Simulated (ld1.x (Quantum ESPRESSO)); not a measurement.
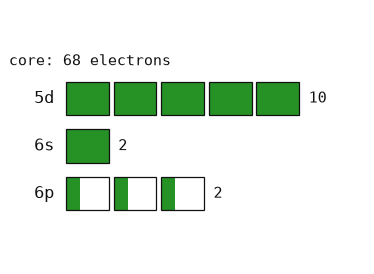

*The valence shells of the reference configuration: a box for each of the 2l + 1 orbitals, shaded by the share of the shell that is filled, with the electron count at the right.*

## Pseudopotential generation for Pb

System: lead (Pb, Z = 82), core [Xe] 4f14, reference valence 5d10 6s2 6p2, valence charge 14.
Method: PAW potential, PBE, fully relativistic, made with ld1.x (Quantum ESPRESSO) 7.5.

## Input
```
 &input
   title='Pb', zed=82., rel=2, dft='PBE', iswitch=3,
   config='[Xe] 4f14 5d10 6s2 6p2', rel_dist='average',
   nld=5, rlderiv=2.90, eminld=-4.0, emaxld=5.0, deld=0.02
 /
 &inputp
   pseudotype=3, lpaw=.true., tm=.true., lloc=-2, rcloc=1.05,
   nlcc=.true., rcore=0.25,
   which_augfun='BESSEL', rmatch_augfun=0.40,
   file_pseudopw='Pb.UPF', file_wfcaegen='ae.wfc', file_wfcncgen='nc.wfc', file_beta='beta', file_chi='chi', file_wfcusgen='us.wfc'
 /
6
6S  1  0   2.00   0.00  1.60  1.95  0.0
6S  1  0   0.00   4.00  1.60  1.95  0.0
6P  2  1   2.00   0.00  2.05  2.65  0.0
6P  2  1   0.00   4.35  2.05  2.65  0.0
5D  3  2  10.00   0.00  0.45  0.50  0.0
5D  3  2   0.00  -0.80  0.45  0.50  0.0
 &test
   configts(1)='5d10 6s2 6p2'
 /
```

Run as:
```bash
ld1.x < Pb.in > Pb.out
```

## Log
```
     Program LD1 v.7.5
     --------------------------- All-electron run ----------------------------

     Pb
     dirac relativistic calculation

     atomic number is 82.00
     dft =PBE   lsd =0 sic =0 latt =0  beta=0.20 tr2=1.0E-14
     Exchange-correlation= PBE
                           (   1   4   3   4   0   0   0)
     mesh =1281 r(mesh) =  98.81810 a.u. xmin = -7.00 dx = 0.01250
     1 Ry =  13.60569312 eV, c = 137.03599908

     n l j   nl                  e(Ry)          e(Ha)          e(eV)
     Spin orbit split results
     1 0 0.5 1S 1( 2.00)     -6466.5181     -3233.2590    -87981.4607
     2 0 0.5 2S 1( 2.00)     -1155.5614      -577.7807    -15722.2133
     2 1 0.5 2P 1( 2.00)     -1109.5520      -554.7760    -15096.2237
     2 1 1.5 2P 1( 4.00)      -948.5931      -474.2966    -12906.2667
     3 0 0.5 3S 1( 2.00)      -277.3509      -138.6755     -3773.5513
     3 1 0.5 3P 1( 2.00)      -256.6256      -128.3128     -3491.5685
     3 1 1.5 3P 1( 4.00)      -220.7118      -110.3559     -3002.9371
     4 0 0.5 4S 1( 2.00)       -62.7859       -31.3929      -854.2453
     4 1 0.5 4P 1( 2.00)       -53.8211       -26.9105      -732.2727
     4 1 1.5 4P 1( 4.00)       -45.0304       -22.5152      -612.6693
     3 2 1.5 3D 1( 4.00)      -186.7200       -93.3600     -2540.4549
     3 2 2.5 3D 1( 6.00)      -179.0797       -89.5398     -2436.5034
     5 0 0.5 5S 1( 2.00)       -10.5600        -5.2800      -143.6755
     5 1 0.5 5P 1( 2.00)        -7.5046        -3.7523      -102.1049
     5 1 1.5 5P 1( 4.00)        -5.8626        -2.9313       -79.7649
     4 2 1.5 4D 1( 4.00)       -30.4495       -15.2248      -414.2866
     4 2 2.5 4D 1( 6.00)       -28.8093       -14.4046      -391.9704
     4 3 2.5 4F 1( 6.00)        -9.9368        -4.9684      -135.1976
     4 3 3.5 4F 1( 8.00)        -9.5671        -4.7835      -130.1670
     5 2 1.5 5D 1( 4.00)        -1.6642        -0.8321       -22.6427
     5 2 2.5 5D 1( 6.00)        -1.4744        -0.7372       -20.0605
     6 0 0.5 6S 1( 2.00)        -0.8810        -0.4405       -11.9861
     6 1 0.5 6P 1( 0.67)        -0.3367        -0.1683        -4.5804
     6 1 1.5 6P 1( 1.33)        -0.2292        -0.1146        -3.1181
     Averaged results
     1 0     1S 1( 2.00)     -6466.5181     -3233.2590    -87981.4607
     2 0     2S 1( 2.00)     -1155.5614      -577.7807    -15722.2133
     2 1     2P 1( 6.00)     -1002.2461      -501.1230    -13636.2524
     3 0     3S 1( 2.00)      -277.3509      -138.6755     -3773.5513
     3 1     3P 1( 6.00)      -232.6831      -116.3415     -3165.8142
     4 0     4S 1( 2.00)       -62.7859       -31.3929      -854.2453
     4 1     4P 1( 6.00)       -47.9606       -23.9803      -652.5371
     3 2     3D 1(10.00)      -182.1358       -91.0679     -2478.0840
     5 0     5S 1( 2.00)       -10.5600        -5.2800      -143.6755
     5 1     5P 1( 6.00)        -6.4099        -3.2050       -87.2116
     4 2     4D 1(10.00)       -29.4654       -14.7327      -400.8969
     4 3     4F 1(14.00)        -9.7256        -4.8628      -132.3229
     5 2     5D 1(10.00)        -1.5503        -0.7752       -21.0934
     6 0     6S 1( 2.00)        -0.8810        -0.4405       -11.9861
     6 1     6P 1( 2.00)        -0.2650        -0.1325        -3.6056

     final scf error:  3.2E-15 reached in  28 iterations

     Etot =  -41857.142879 Ry,  -20928.571440 Ha, -569495.441018 eV

     Ekin =   48742.754780 Ry,   24371.377390 Ha,  663178.963509 eV
     Encl = -105966.267740 Ry,  -52983.133870 Ha,-1441744.520258 eV
     Eh   =   16146.837468 Ry,    8073.418734 Ha,  219688.915499 eV
     Exc  =    -780.467388 Ry,    -390.233694 Ha,  -10618.799767 eV

     normalization and overlap integrals

     s(1S/1S) =  1.000000  <r> =   0.0160  <r2> =    0.0004  r(max) =   0.0099
     s(2S/2S) =  1.000000  <r> =   0.0669  <r2> =    0.0054  r(max) =   0.0575
     s(2P/2P) =  1.000000  <r> =   0.0549  <r2> =    0.0038  r(max) =   0.0426
     s(2P/2P) =  1.000000  <r> =   0.0638  <r2> =    0.0050  r(max) =   0.0495
     s(3S/3S) =  1.000000  <r> =   0.1739  <r2> =    0.0347  r(max) =   0.1622
     s(3P/3P) =  1.000000  <r> =   0.1644  <r2> =    0.0316  r(max) =   0.1504
     s(3P/3P) =  1.000000  <r> =   0.1807  <r2> =    0.0379  r(max) =   0.1663
     s(4S/4S) =  1.000000  <r> =   0.3840  <r2> =    0.1666  r(max) =   0.3609
     s(4P/4P) =  1.000000  <r> =   0.3853  <r2> =    0.1691  r(max) =   0.3609
     s(4P/4P) =  1.000000  <r> =   0.4198  <r2> =    0.2003  r(max) =   0.3939
     s(3D/3D) =  1.000000  <r> =   0.1570  <r2> =    0.0289  r(max) =   0.1295
     s(3D/3D) =  1.000000  <r> =   0.1619  <r2> =    0.0306  r(max) =   0.1328
     s(5S/5S) =  1.000000  <r> =   0.8543  <r2> =    0.8180  r(max) =   0.7932
     s(5P/5P) =  1.000000  <r> =   0.9130  <r2> =    0.9401  r(max) =   0.8235
     s(5P/5P) =  1.000000  <r> =   1.0049  <r2> =    1.1398  r(max) =   0.9101
     s(4D/4D) =  1.000000  <r> =   0.4246  <r2> =    0.2083  r(max) =   0.3842
     s(4D/4D) =  1.000000  <r> =   0.4356  <r2> =    0.2191  r(max) =   0.3939
     s(4F/4F) =  1.000000  <r> =   0.4508  <r2> =    0.2435  r(max) =   0.3476
     s(4F/4F) =  1.000000  <r> =   0.4571  <r2> =    0.2503  r(max) =   0.3520
     s(5D/5D) =  1.000000  <r> =   1.2780  <r2> =    1.9026  r(max) =   1.0574
     s(5D/5D) =  1.000000  <r> =   1.3273  <r2> =    2.0574  r(max) =   1.0841
     s(6S/6S) =  1.000000  <r> =   2.3138  <r2> =    6.0886  r(max) =   1.9754
     s(6P/6P) =  1.000000  <r> =   3.0223  <r2> =   10.6588  r(max) =   2.4128
     s(6P/6P) =  1.000000  <r> =   3.5404  <r2> =   14.7121  r(max) =   2.7684

     ------------------------ End of All-electron run ------------------------

     --------------------- Generating PAW atomic setup --------------------

      Generating local potential from pseudized AE potential:
      Matching radius rcloc =   1.0500
      Enforcing V''(0)=0 (lloc=-2)

      Local pseudo, rcloc= 1.044 Estimated cut-off energy=    28.88 Ry

      Computing core charge for nlcc:

       r > 0.25 : true rho core
       r < 0.25 : rho core = a sin(br)/r    a= 357.36  b=   8.05

      Integrated core pseudo-charge :  47.82

     Fully relativistic calculation: |psi|^2

     Wfc 6S LC norm =  0.99990049 SC norm =  0.00009791 missing  0.00000160
     Speed at rcutus      0.880 a.u.,  v/c =  0.006419,  (v/c)^2 =  0.00004121

     Wfc 6P LC norm =  0.99994432 SC norm =  0.00005549 missing  0.00000020
     Speed at rcutus      0.527 a.u.,  v/c =  0.003847,  (v/c)^2 =  0.00001480

     Wfc 6P LC norm =  0.99996064 SC norm =  0.00003553 missing  0.00000384
     Speed at rcutus      0.523 a.u.,  v/c =  0.003815,  (v/c)^2 =  0.00001455

     Wfc 5D LC norm =  0.99967505 SC norm =  0.00032493 missing  0.00000002
     Speed at rcutus      0.282 a.u.,  v/c =  0.002056,  (v/c)^2 =  0.00000423

     Wfc 5D LC norm =  0.99969708 SC norm =  0.00030266 missing  0.00000026
     Speed at rcutus      0.630 a.u.,  v/c =  0.004597,  (v/c)^2 =  0.00002114
      Wfc-us  6S rcutus= 1.951  Estimated cut-off energy=    11.63 Ry
      Wfc-us  6S rcutus= 1.951  Estimated cut-off energy=    20.35 Ry
      Wfc-us  6P rcutus= 2.633  Estimated cut-off energy=    10.99 Ry
      Wfc-us  6P rcutus= 2.633  Estimated cut-off energy=    10.69 Ry
      Wfc-us  6P rcutus= 2.633  Estimated cut-off energy=    23.56 Ry
      Wfc-us  6P rcutus= 2.633  Estimated cut-off energy=    22.19 Ry
      Wfc-us  5D rcutus= 0.506  Estimated cut-off energy=   622.58 Ry
      Wfc-us  5D rcutus= 0.506  Estimated cut-off energy=   593.46 Ry
      Wfc-us  5D rcutus= 0.506  Estimated cut-off energy=   630.01 Ry
      Wfc-us  5D rcutus= 0.506  Estimated cut-off energy=   598.78 Ry

     Required augmentation: BESSEL   radius:    0.400000
     Suggested rho cutoff for augmentation: 608.77 Ry

 %%%%%%%%%%%%%%%%%%%%%%%%%%%%%%%%%%%%%%%%%%%%%%%%%%%%%%%%%%%%%%%%%%%%%%%%%%%%%%
     Error in routine new_paw_hamiltonian (1):
     negative rho
 %%%%%%%%%%%%%%%%%%%%%%%%%%%%%%%%%%%%%%%%%%%%%%%%%%%%%%%%%%%%%%%%%%%%%%%%%%%%%%

     stopping ...
```

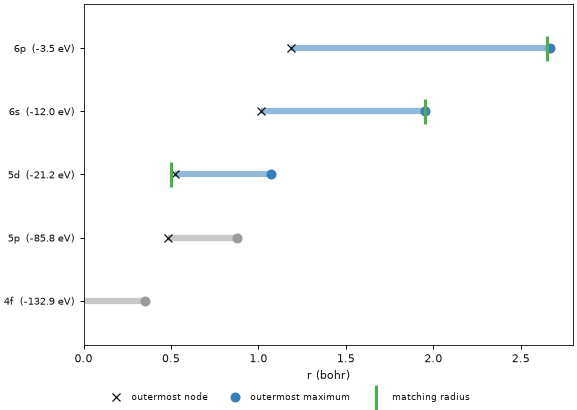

*Outer shells of the all-electron reference atom: each bar runs from the outermost node (or the nucleus) to the outermost maximum of u(r); the tick is the radius chosen for the pseudo-wave. Shells without a tick have no pseudo-wave of their own. Levels, nodes and maxima are from ld1.x, scalar-relativistic.*

- Radii against the shells: 5d: 0.50 bohr, inside the outermost node; 6s: 1.95 bohr, between node and maximum; 6p: 2.65 bohr, between node and maximum.

## Outcome

| quantity | value |
| --- | --- |
| outcome | ended with an error |
| hardware | 1 CPU thread, shared host |

## What went wrong

The generator stopped with the message “new_paw_hamiltonian: negative rho”. In words: the spherical valence density built from the smooth waves and the augmentation charge turned negative at some radius. The 5d radius (0.500 bohr) lies inside the outermost all-electron node (0.523 bohr).

The run behind this lasted 0.24 s of wall time on one thread (processor not recorded).
